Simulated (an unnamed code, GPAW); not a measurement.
**Mg/Hf(0001): converging a work function**

How do cutoff, mesh, smearing and the dipole layer change the work function of Mg/Hf(0001)?

Method: unnamed-code plane waves; slab in vacuum with a dipole correction, relaxation, in the first sound run; inputs show where later runs differ, in GPAW 26.7.0 and the unnamed code.

## Step 1: Starting point

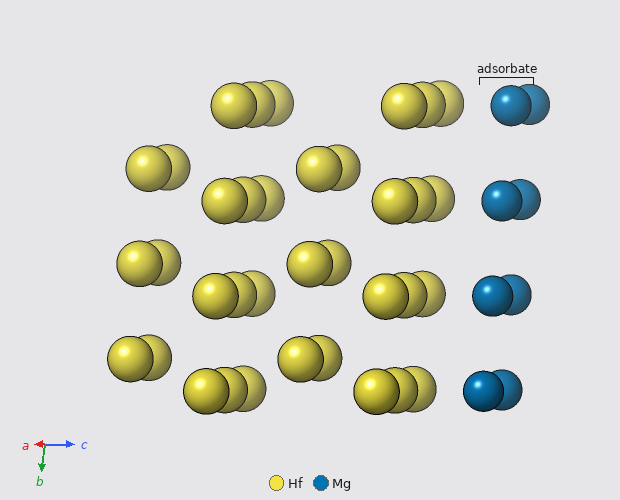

The cell as given, from the side, with the c axis across the page (hafnium yellow, magnesium blue). 2×3×1 cells are drawn. Some periodic images of atoms are drawn too.

The cell holds 5 atoms: 4 Hf and 1 Mg. Its edges and angles: a = 3.200 Å, b = 3.200 Å, c = 28.500 Å, α = 90.0°, β = 90.0°, γ = 60.0°. Vacuum lies along c.

Coordinates:

```cif
data_structure
_symmetry_space_group_name_H-M 'P 1'
_symmetry_Int_Tables_number 1
_cell_length_a 3.2000
_cell_length_b 3.2000
_cell_length_c 28.5003
_cell_angle_alpha 90.000
_cell_angle_beta 90.000
_cell_angle_gamma 60.000
_cell_volume 252.74
loop_
_atom_site_label
_atom_site_type_symbol
_atom_site_fract_x
_atom_site_fract_y
_atom_site_fract_z
_atom_site_occupancy
Hf1 Hf 0.66667 0.66667 0.31579 1
Hf2 Hf 0.00000 0.00000 0.40460 1
Hf3 Hf 0.66667 0.66667 0.49341 1
Hf4 Hf 0.00000 0.00000 0.58222 1
Mg5 Mg 0.50000 0.00000 0.68421 1
```

## Step 2: Relaxing the atoms

The atoms are relaxed first, since the surface dipole, and with it the work function, follows the positions of the outer layers. The lowest 2 atoms are held at bulk positions and keep their forces.

The input, input.yaml:

```yaml
crystal:
  lattice:
    - [3.2, 0.0, 0.0]
    - [1.6, 2.7712812921, 0.0]
    - [0.0, 0.0, 28.5003376903]
  atoms:
    - { symbol: Hf, position: [0.6666666667, 0.6666666667, 0.315785732] }
    - { symbol: Hf, position: [0.0, 0.0, 0.4045987148] }
    - { symbol: Hf, position: [0.6666666667, 0.6666666667, 0.4934116975] }
    - { symbol: Hf, position: [0.0, 0.0, 0.5822246803] }
    - { symbol: Mg, position: [0.5, 0.0, 0.684214268] }
kpoints:
  mp_grid: { grid: [11, 11, 1] }
hamiltonian:
  xc: pbe
scf:
  occupations: { method: fermi_dirac, width: 0.1 }
efield:
  axis: 3
  dipole_correction: true
  ramp_width: 0.05
relax:
  f_tol: 0.02
  max_steps: 60
  constraints: [{ sites: [0, 1] }]
output:
  write_potential: true
  write_density: true
  volumetric_format: npy
```

The run is started by

```bash
> dft run input.yaml --threads 2 --pin off --max-ram 4096MiB --backend cpu --events-out ev --progress --plain --runs-dir out
```

Numbers of over 12 decimals in the logs are rounded to 6 here.

The log of the run:

```text
Engine: dft, x86_64-unknown-linux-gnu
Pseudopotentials: kind: paw
Pseudopotential: Hf, paw, valence charge 26, recommended cutoff 420 eV (normal), Hf.paw
Pseudopotential: Mg, paw, valence charge 10, recommended cutoff 420 eV (normal), Mg.paw
Functional definition: PBE
  parameter kappa = 0.804
  parameter beta = 0.066725
  exchange = pbe_x(kappa = kappa, mu = beta*pi^2/3)
  correlation = pbe_c(beta = beta)
Crystal: 5 atoms, lattice volume = 252.744 Å³
Basis set: ecut = 420 eV, 5003 PW (Γ), exchange–correlation on 48×48×384 points (8 copies of the dense FFT grid, shifted against one another)
Bands: 69, of which v1, the nominal top of the filled ones, is band 57 counted from 1 (56 counted from 0)
Symmetry: 2 space group operations
Space group: Cm (ITA 8), of the structure as read, at distance tolerance 6.3e-5 Å
k-points: 36 of 121 (time reversal used)
Non-local potential: Hf, projectors of the file, l = 0: 3, l = 1: 2, l = 2: 2, l = 3: 3
Non-local potential: Mg, projectors of the file, l = 0: 3, l = 1: 2, l = 2: 1
PAW form: soft (Blöchl's): semilocal exchange-correlation on the pseudo side does not see the compensation charge
PAW one-centre angular grid: Hf, 590 points (default); XC on 64 Gauss nodes
PAW one-centre angular grid: Mg, 110 points (default); XC on 64 Gauss nodes
Initial density: superposition of atomic densities (neutral atoms: chi_scale 0, normalization atom), corrected by the library's trained network
Initial wavefunctions: pseudopotential atomic-orbital guess
Functional: x = pbe(κ = 0.804, μ = 0.219515), c = pbe(β = 0.066725)
SCF iter   1: F=—  HF=-64807.781352 eV  |F-HF|=—  |Δ(HF+E_count)|=         —  Δρ=7.18e-3  dr2=4.60e0  ethr=1.77e-3  p=0.004 e·Å  D=3.04e-3 V/Å  ΔV_dip=-0.09 eV  dr2_dipole=2.09e-1  V_vac-E_F(+/−)=4.38/4.47 eV  ⟨swp⟩=6.8  Hψ=10259  notcnv=0
efield: sawtooth ramp at fractional position 0.9750 (placed from the atoms, in the widest stretch of the axis that holds none; the zero of the levels goes with the place), width 0.0500; the density the first Hamiltonian is built on has a dipole p = 0.004 e·Å; the dipole correction subtracts the counter field D = 3.04e-3 V/Å, which shifts the + side's vacuum level by -0.09 eV against the − side's; the planar-averaged density in the ramp window peaks in size at 2.3e-5 e/Å³
preconditioner: auto → LDOS  [metal: Δε(μ)=0.007 eV  Ē_g=16.870 eV  σ=0.100 eV  W_gap=0.02  n_scr=62 (ndim 8)  ℏωp=23.1 eV  f_vac=0.506  D(μ)=6.65/eV (n_scr^D=18)  β→1.0]
SCF iter   2: F=—  HF=-64807.682668 eV  |F-HF|=—  |Δ(HF+E_count)|=   9.87e-2  Δρ=2.23e-3  dr2=6.63e-2  ethr=1.77e-3  p=0.007 e·Å  D=4.91e-3 V/Å  ΔV_dip=-0.14 eV  dr2_dipole=4.35e-3  V_vac-E_F(+/−)=4.19/4.33 eV  ⟨swp⟩=2.3  Hψ=3181  notcnv=0  defer=14
SCF iter   3: F=—  HF=-64807.680087 eV  |F-HF|=—  |Δ(HF+E_count)|=   2.58e-3  Δρ=1.32e-3  dr2=2.05e-2  ethr=5.81e-5  p=0.012 e·Å  D=8.86e-3 V/Å  ΔV_dip=-0.25 eV  dr2_dipole=4.60e-5  V_vac-E_F(+/−)=4.13/4.38 eV  ⟨swp⟩=2.0  Hψ=4652  notcnv=0  defer=14
SCF iter   4: F=—  HF=-64807.678706 eV  |F-HF|=—  |Δ(HF+E_count)|=   1.38e-3  Δρ=2.68e-4  dr2=1.66e-3  ethr=1.80e-5  p=0.012 e·Å  D=8.74e-3 V/Å  ΔV_dip=-0.25 eV  dr2_dipole=6.16e-5  V_vac-E_F(+/−)=4.12/4.37 eV  ⟨swp⟩=2.1  Hψ=4067  notcnv=0  defer=14
SCF iter   5: F=—  HF=-64807.678707 eV  |F-HF|=—  |Δ(HF+E_count)|=   9.77e-7  Δρ=1.12e-4  dr2=1.15e-4  ethr=1.46e-6  p=0.013 e·Å  D=9.01e-3 V/Å  ΔV_dip=-0.26 eV  dr2_dipole=8.22e-6  V_vac-E_F(+/−)=4.11/4.37 eV  ⟨swp⟩=1.8  Hψ=2619  notcnv=0  defer=14
SCF iter   6: F=—  HF=-64807.678704 eV  |F-HF|=—  |Δ(HF+E_count)|=   3.51e-6  Δρ=4.19e-5  dr2=1.31e-5  ethr=1.01e-7  p=0.013 e·Å  D=9.15e-3 V/Å  ΔV_dip=-0.26 eV  dr2_dipole=5.57e-8  V_vac-E_F(+/−)=4.11/4.37 eV  ⟨swp⟩=2.0  Hψ=4335  notcnv=0  defer=14
SCF iter   7: F=-64807.678706 eV  HF=-64807.678705 eV  |F-HF|=3.18e-7  |Δ(HF+E_count)|=   1.87e-6  Δρ=1.48e-5  dr2=7.13e-7  ethr=8.77e-9  p=0.013 e·Å  D=9.21e-3 V/Å  ΔV_dip=-0.26 eV  dr2_dipole=6.59e-8  V_vac-E_F(+/−)=4.10/4.37 eV  ⟨swp⟩=13.4  Hψ=27318  notcnv=0
SCF 1 converged in 7 iterations: F = -64807.678706 eV  dr2 = 7.13e-7
  greatest PAW one-centre occupation: 1.000 electrons in one spin orbital (limit 2), on the Mg atom at site 4 (counted from 0), in its partial waves of l = 0
relax step   1: F+E_penalty+E_count = -64807.67870579 eV  Δ(F+E_penalty+E_count) = +0.000e0 eV  max|allowed force component| = 6.093e-1 eV/Å  Δτ_max = 0.0000 Å  (7 SCF iters, dr2 threshold 1.00e-5 eV, accepted)
Initial density: handed on by an earlier stage of this run
Initial wavefunctions: those handed on with the density
SCF iter   1: F=—  HF=-64807.853389 eV  |F-HF|=—  |Δ(HF+E_count)|=         —  Δρ=9.39e-3  dr2=5.98e0  ethr=3.10e-3  p=0.013 e·Å  D=9.21e-3 V/Å  ΔV_dip=-0.26 eV  dr2_dipole=1.57e0  V_vac-E_F(+/−)=4.14/4.41 eV  ⟨swp⟩=4.8  Hψ=5638  notcnv=0  defer=8
efield: sawtooth ramp at fractional position 0.9750 (handed on by an earlier solve), width 0.0500; the density the first Hamiltonian is built on has a dipole p = 0.013 e·Å; the dipole correction subtracts the counter field D = 9.21e-3 V/Å, which shifts the + side's vacuum level by -0.26 eV against the − side's; the planar-averaged density in the ramp window peaks in size at 7.5e-7 e/Å³
preconditioner: auto → LDOS  [metal: Δε(μ)=0.007 eV  Ē_g=16.812 eV  σ=0.100 eV  W_gap=0.02  n_scr=62 (ndim 8)  ℏωp=23.1 eV  f_vac=0.512  D(μ)=5.54/eV (n_scr^D=18)  β→1.0]
SCF iter   2: F=—  HF=-64807.722543 eV  |F-HF|=—  |Δ(HF+E_count)|=   1.31e-1  Δρ=4.46e-3  dr2=4.58e-1  ethr=3.10e-3  p=0.015 e·Å  D=1.05e-2 V/Å  ΔV_dip=-0.30 eV  dr2_dipole=3.94e-2  V_vac-E_F(+/−)=4.07/4.37 eV  ⟨swp⟩=2.2  Hψ=3202  notcnv=0  defer=19
SCF iter   3: F=—  HF=-64807.702940 eV  |F-HF|=—  |Δ(HF+E_count)|=   1.96e-2  Δρ=2.17e-3  dr2=3.79e-2  ethr=4.02e-4  p=0.014 e·Å  D=9.89e-3 V/Å  ΔV_dip=-0.28 eV  dr2_dipole=3.03e-4  V_vac-E_F(+/−)=4.09/4.37 eV  ⟨swp⟩=2.6  Hψ=4367  notcnv=0  defer=19
SCF iter   4: F=—  HF=-64807.697387 eV  |F-HF|=—  |Δ(HF+E_count)|=   5.55e-3  Δρ=3.99e-4  dr2=1.68e-3  ethr=3.33e-5  p=0.014 e·Å  D=9.73e-3 V/Å  ΔV_dip=-0.28 eV  dr2_dipole=5.20e-6  V_vac-E_F(+/−)=4.09/4.37 eV  ⟨swp⟩=2.0  Hψ=4573  notcnv=0  defer=19
SCF iter   5: F=—  HF=-64807.697455 eV  |F-HF|=—  |Δ(HF+E_count)|=   6.84e-5  Δρ=1.42e-4  dr2=2.67e-4  ethr=1.48e-6  p=0.013 e·Å  D=9.65e-3 V/Å  ΔV_dip=-0.27 eV  dr2_dipole=2.34e-5  V_vac-E_F(+/−)=4.09/4.37 eV  ⟨swp⟩=2.1  Hψ=3420  notcnv=0  defer=19
[...]
relax step   3: F+E_penalty+E_count = -64807.73634136 eV  Δ(F+E_penalty+E_count) = -3.890e-2 eV  max|allowed force component| = 4.376e-2 eV/Å  Δτ_max = 0.0877 Å  (6 SCF iters, dr2 threshold 3.60e-5 eV, accepted)
[... from here on, the SCF cycles and remarks between the steps are left out ...]
relax step   4: F+E_penalty+E_count = -64807.74202573 eV  Δ(F+E_penalty+E_count) = -5.684e-3 eV  max|allowed force component| = 6.588e-2 eV/Å  Δτ_max = 0.0945 Å  (7 SCF iters, accepted)
relax step   5: F+E_penalty+E_count = -64807.76303808 eV  Δ(F+E_penalty+E_count) = -2.101e-2 eV  max|allowed force component| = 1.042e-1 eV/Å  Δτ_max = 0.1951 Å  (8 SCF iters, accepted)
relax step   6: F+E_penalty+E_count = -64807.78506750 eV  Δ(F+E_penalty+E_count) = -2.203e-2 eV  max|allowed force component| = 7.964e-2 eV/Å  Δτ_max = 0.1949 Å  (6 SCF iters, dr2 threshold 1.09e-5 eV, accepted)
relax step   7: F+E_penalty+E_count = -64807.79606431 eV  Δ(F+E_penalty+E_count) = -1.100e-2 eV  max|allowed force component| = 5.462e-2 eV/Å  Δτ_max = 0.1973 Å  (6 SCF iters, dr2 threshold 3.70e-6 eV, accepted)
relax step   8: F+E_penalty+E_count = -64807.80153616 eV  Δ(F+E_penalty+E_count) = -5.472e-3 eV  max|allowed force component| = 2.395e-2 eV/Å  Δτ_max = 0.1197 Å  (7 SCF iters, dr2 threshold 1.40e-6 eV, accepted)
relax step   9: F+E_penalty+E_count = -64807.80146703 eV  Δ(F+E_penalty+E_count) = +6.913e-5 eV  max|allowed force component| = 5.831e-2 eV/Å  Δτ_max = 0.0552 Å  (9 SCF iters, rejected (line search))
relax step  10: F+E_penalty+E_count = -64807.80153649 eV  Δ(F+E_penalty+E_count) = -3.338e-7 eV  max|allowed force component| = 2.397e-2 eV/Å  Δτ_max = 0.0000 Å  (9 SCF iters, accepted)
relax step  11: F+E_penalty+E_count = -64807.80147169 eV  Δ(F+E_penalty+E_count) = +6.480e-5 eV  max|allowed force component| = 5.822e-2 eV/Å  Δτ_max = 0.0552 Å  (9 SCF iters, rejected (line search))
relax step  12: F+E_penalty+E_count = -64807.80202052 eV  Δ(F+E_penalty+E_count) = -4.840e-4 eV  max|allowed force component| = 5.892e-3 eV/Å  Δτ_max = 0.0266 Å  (8 SCF iters, accepted)
SCF iter   1: F=—  HF=-64807.801885 eV  |F-HF|=—  |Δ(HF+E_count)|=         —  Δρ=7.86e-4  dr2=5.28e-3  ethr=9.59e-4  p=0.013 e·Å  D=9.44e-3 V/Å  ΔV_dip=-0.27 eV  dr2_dipole=2.94e-3  V_vac-E_F(+/−)=4.10/4.37 eV  ⟨swp⟩=3.3  Hψ=4200  notcnv=0  defer=16
efield: sawtooth ramp at fractional position 0.9750 (handed on by an earlier solve), width 0.0500; the density the first Hamiltonian is built on has a dipole p = 0.013 e·Å; the dipole correction subtracts the counter field D = 9.44e-3 V/Å, which shifts the + side's vacuum level by -0.27 eV against the − side's; the planar-averaged density in the ramp window peaks in size at 3.0e-7 e/Å³
preconditioner: auto → LDOS  [metal: Δε(μ)=0.023 eV  Ē_g=16.816 eV  σ=0.100 eV  W_gap=0.06  n_scr=62 (ndim 8)  ℏωp=23.1 eV  f_vac=0.514  D(μ)=6.36/eV (n_scr^D=18)  β→1.0]
SCF iter   2: F=—  HF=-64807.802402 eV  |F-HF|=—  |Δ(HF+E_count)|=   5.18e-4  Δρ=4.99e-4  dr2=5.90e-3  ethr=4.63e-6  p=0.014 e·Å  D=9.76e-3 V/Å  ΔV_dip=-0.28 eV  dr2_dipole=3.66e-3  V_vac-E_F(+/−)=4.10/4.37 eV  ⟨swp⟩=2.1  Hψ=4594  notcnv=0  defer=16
SCF iter   3: F=—  HF=-64807.802219 eV  |F-HF|=—  |Δ(HF+E_count)|=   1.84e-4  Δρ=1.07e-4  dr2=8.90e-4  ethr=4.63e-6  p=0.013 e·Å  D=9.52e-3 V/Å  ΔV_dip=-0.27 eV  dr2_dipole=5.92e-4  V_vac-E_F(+/−)=4.10/4.37 eV  ⟨swp⟩=1.2  Hψ=2486  notcnv=0  defer=16
SCF iter   4: F=—  HF=-64807.802222 eV  |F-HF|=—  |Δ(HF+E_count)|=   3.22e-6  Δρ=1.25e-4  dr2=1.09e-4  ethr=7.80e-7  p=0.013 e·Å  D=9.40e-3 V/Å  ΔV_dip=-0.27 eV  dr2_dipole=4.72e-5  V_vac-E_F(+/−)=4.10/4.37 eV  ⟨swp⟩=1.1  Hψ=2471  notcnv=0  defer=16
SCF iter   5: F=—  HF=-64807.802212 eV  |F-HF|=—  |Δ(HF+E_count)|=   1.03e-5  Δρ=1.33e-5  dr2=2.90e-6  ethr=9.53e-8  p=0.013 e·Å  D=9.36e-3 V/Å  ΔV_dip=-0.27 eV  dr2_dipole=4.10e-7  V_vac-E_F(+/−)=4.10/4.37 eV  ⟨swp⟩=2.0  Hψ=4149  notcnv=0  defer=16
SCF iter   6: F=—  HF=-64807.802226 eV  |F-HF|=—  |Δ(HF+E_count)|=   1.44e-5  Δρ=1.11e-5  dr2=1.32e-6  ethr=2.55e-9  p=0.013 e·Å  D=9.37e-3 V/Å  ΔV_dip=-0.27 eV  dr2_dipole=1.09e-7  V_vac-E_F(+/−)=4.10/4.37 eV  ⟨swp⟩=2.0  Hψ=4474  notcnv=0  defer=16
SCF iter   7: F=—  HF=-64807.802226 eV  |F-HF|=—  |Δ(HF+E_count)|=   2.87e-7  Δρ=2.37e-6  dr2=1.28e-7  ethr=1.16e-9  p=0.013 e·Å  D=9.37e-3 V/Å  ΔV_dip=-0.27 eV  dr2_dipole=4.24e-8  V_vac-E_F(+/−)=4.10/4.37 eV  ⟨swp⟩=2.0  Hψ=4094  notcnv=0  defer=16
SCF iter   8: F=-64807.802226 eV  HF=-64807.802226 eV  |F-HF|=4.12e-9  |Δ(HF+E_count)|=   1.01e-8  Δρ=8.82e-7  dr2=7.99e-9  ethr=8.77e-11  p=0.013 e·Å  D=9.37e-3 V/Å  ΔV_dip=-0.27 eV  dr2_dipole=2.40e-9  V_vac-E_F(+/−)=4.10/4.37 eV  ⟨swp⟩=10.6  Hψ=19785  notcnv=0
SCF 13 converged in 8 iterations: F = -64807.802226 eV  dr2 = 7.99e-9
relax step  13: F+E_penalty+E_count = -64807.80222587 eV  Δ(F+E_penalty+E_count) = -2.054e-4 eV  max|allowed force component| = 2.900e-3 eV/Å  Δτ_max = 0.0381 Å  (8 SCF iters, accepted)
NSCF: frozen V_eff on 36 k-points
the band table was solved once a step of the walk had ended and its energy, with any forces and stress, was formed, with the checks that follow a solve (10958 applications of the Hamiltonian). They found nothing against the state; the energy, forces and stress were not computed again (output.eigenvalues in the input reference)
SCF converged after 8 iterations
Free energy (F): -64807.802226 eV
Harris-Foulkes:  -64807.802226 eV  (|F-HF|=4.12e-9)
Internal energy: -64807.595554 eV  (E = F + TS)
E sigma→0 (E₀):  -64807.698890 eV
Entropy (-TS):   -0.206672 eV (-41.334 meV/atom)
Fermi energy:    5.265959 eV
Dipole field:    D = 0.009315 V/Å  (p = 0.013011 e·Å, saw-weighted, corrected)
Work function:   Φ+ = 4.1044 eV   Φ− = 4.3699 eV
Levels:          The Fermi level and band energies are counted from a zero that moves with the ramp; work functions are not
--- Per-component energies (eV) ---
  E_band       = -1736.452053
  E_kinetic    = 1766.848243
  E_local      = -250435.871467  (includes V_loc(G=0)·N_el)
  E_nonlocal   = -4882.108271
  E_hartree    = 123625.094199
  E_xc         = -1226.033060
  E_vxc        = -1097.582610  (∫ρ·V_xc dr)
  E_paw        = -28002.863301  (= ΣΔE_a)
  E_vpaw       = 5661.129771  (= ΣTr[D̂ρ^β])
  E_aug_tail   = -0.000008  (compensation charges beyond the density's cutoff)
  E_efield     = 0.000061  (sawtooth field / dipole correction)
  E_vefield    = 0.919268  (∫n·V_field dr)
  E_ewald      = 94347.338051
  E_smearing   = -0.206672  (= −TS)
  E_closure    = 0.000000  (closes the sum)
  Σ components = -64807.802226   (vs F -64807.802226, Δ=0.00e0)
--- Forces (eV/Å), atoms counted from 1 ---
  atom   1  Hf     0.00000000    -0.00003996     0.65641070
  atom   2  Hf    -0.00000000    -0.00014664    -0.65690328
  atom   3  Hf    -0.00000000     0.00090947     0.00290044
  atom   4  Hf    -0.00000000    -0.00036010    -0.00153739
  atom   5  Mg    -0.00000000    -0.00036539    -0.00084569
  max |Σ_I F_I| component: 2.48e-5 eV/Å
--- Band table (eV; the first three rows and the last of 36) ---
  k-point 0: bands = [... 53 lower, 4.8767, 5.1838, 5.6095, 5.9389, 6.4403, 6.4403, 6.4715, 6.4717, ... 8 higher]
  k-point 1: bands = [... 53 lower, 4.8971, 5.1086, 5.4127, 5.8440, 6.0774, 6.1998, 6.5077, 6.6242, ... 8 higher]
  k-point 2: bands = [... 53 lower, 4.6465, 4.8621, 5.0731, 5.4138, 5.6103, 5.8743, 6.2810, 6.4768, ... 8 higher]
  k-point 35: bands = [... 53 lower, 4.1567, 4.2568, 4.6719, 4.9284, 5.3262, 5.3572, 5.6063, 5.9593, ... 8 higher]
--- Relaxed structure (13 steps of the walk, 11 accepted, 0 SCFs on fresh bases) ---
  F+E_penalty+E_count = -64807.80222587 eV   max|allowed force component| = 2.900e-3 eV/Å
  atoms:
    - { symbol: Hf, position: [0.66666666665, 0.666667, 0.315786] }
    - { symbol: Hf, position: [-2.2204460493795604e-17, 0.0, 0.404599] }
    - { symbol: Hf, position: [0.666725, 0.666549, 0.496508] }
    - { symbol: Hf, position: [-3.3663953972079574e-5, 6.732790794411498e-5, 0.582348] }
    - { symbol: Mg, position: [0.333174, 0.333651, 0.675757] }
```

Elapsed: 3.1 min, on 2 threads of AMD EPYC 9R14 (Zen 4), shared host; peak memory 0.88 GiB.

The steps of the relaxation:

| step | energy less that of the first step (eV) | largest force component (eV/Å) |
| --- | --- | --- |
| 1 | 0.0000 | 0.6093 |
| 2 | -0.0187 | 0.7593 |
| 3 | -0.0576 | 0.0438 |
| 4 | -0.0633 | 0.0659 |
| 5 | -0.0843 | 0.1042 |
| 6 | -0.1064 | 0.0796 |
| 7 | -0.1174 | 0.0546 |
| 8 | -0.1228 | 0.0239 |
| 9 | -0.1228 | 0.0583 |
| 10 | -0.1228 | 0.0240 |
| 11 | -0.1228 | 0.0582 |
| 12 | -0.1233 | 0.0059 |
| 13 | -0.1235 | 0.0029 |

Relaxation steps 9, 11 were tried and not accepted.

The run keeps the 2 symmetry operations that it works with, so distortions that break them were not tested.

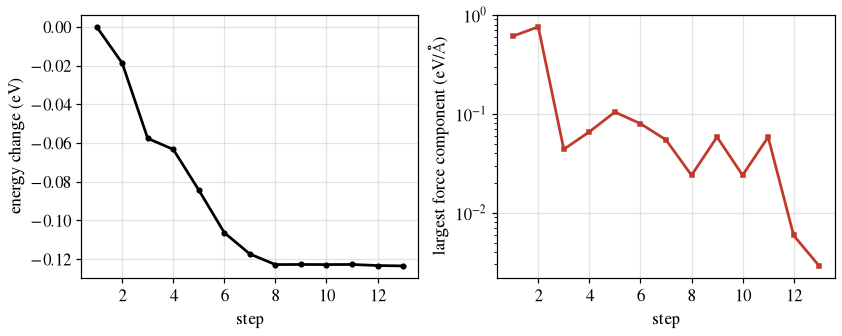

Energy and largest force along the relaxation.

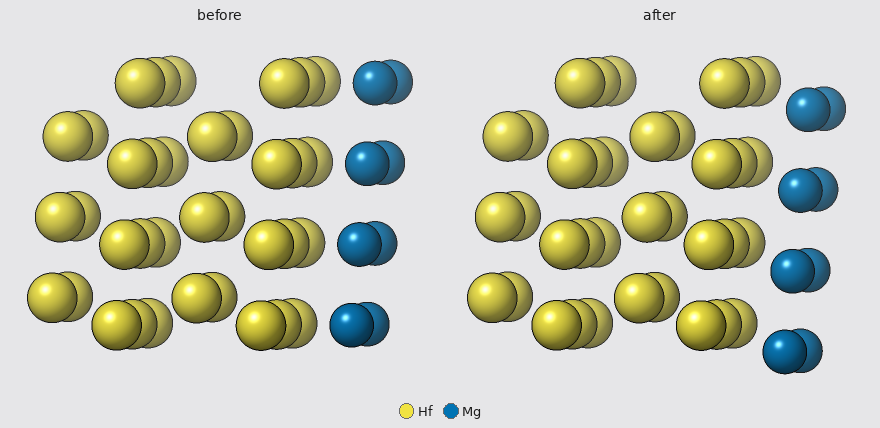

Before and after, at one scale.

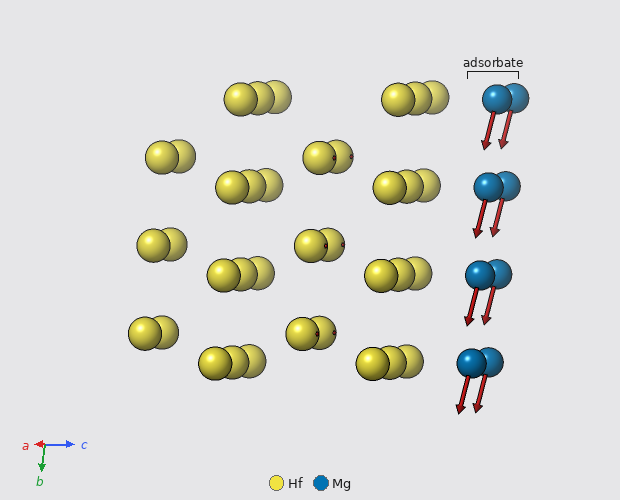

Displacements in the relaxation, exaggerated; the longest in the cell stands for 0.96 Å. 2×3×1 cells are drawn. Some periodic images of atoms are drawn too.

The atoms that moved most (Å):

```
atom     dx     dy      dz  length
 Mg5  0.000  0.925  -0.241   0.956
 Hf3  0.000  0.000   0.088   0.088
```

Final coordinates:

```cif
data_structure
_symmetry_space_group_name_H-M 'P 1'
_symmetry_Int_Tables_number 1
_cell_length_a 3.2000
_cell_length_b 3.2000
_cell_length_c 28.5003
_cell_angle_alpha 90.000
_cell_angle_beta 90.000
_cell_angle_gamma 60.000
_cell_volume 252.74
loop_
_atom_site_label
_atom_site_type_symbol
_atom_site_fract_x
_atom_site_fract_y
_atom_site_fract_z
_atom_site_occupancy
Hf1 Hf 0.66667 0.66667 0.31579 1
Hf2 Hf 0.00000 0.00000 0.40460 1
Hf3 Hf 0.66673 0.66655 0.49651 1
Hf4 Hf 0.99997 0.00007 0.58235 1
Mg5 Mg 0.33317 0.33365 0.67576 1
```

This step gave:

```
free energy             : -64807.8022 eV
smearing term TS        : 0.2067 eV
symmetry operations     : 2
upper work function     : 4.104 eV
lower work function     : 4.370 eV
dipole along the normal : 0.01301 e·Å
dipole field            : 0.009315 V/Å
vacuum level above      : 9.370 eV
vacuum level below      : 9.636 eV
```

(Continued in part 2 of 3.)

[Logs are printed without paths, hosts, clocks, repeated set-up lines and the standing remarks that a program may print on its own settings, such as how far it seeks lower states.]

[Hosts, paths, dates, database ids (printed as entryN), source tags and the programs' standing remarks are cut or masked in the printed files.]
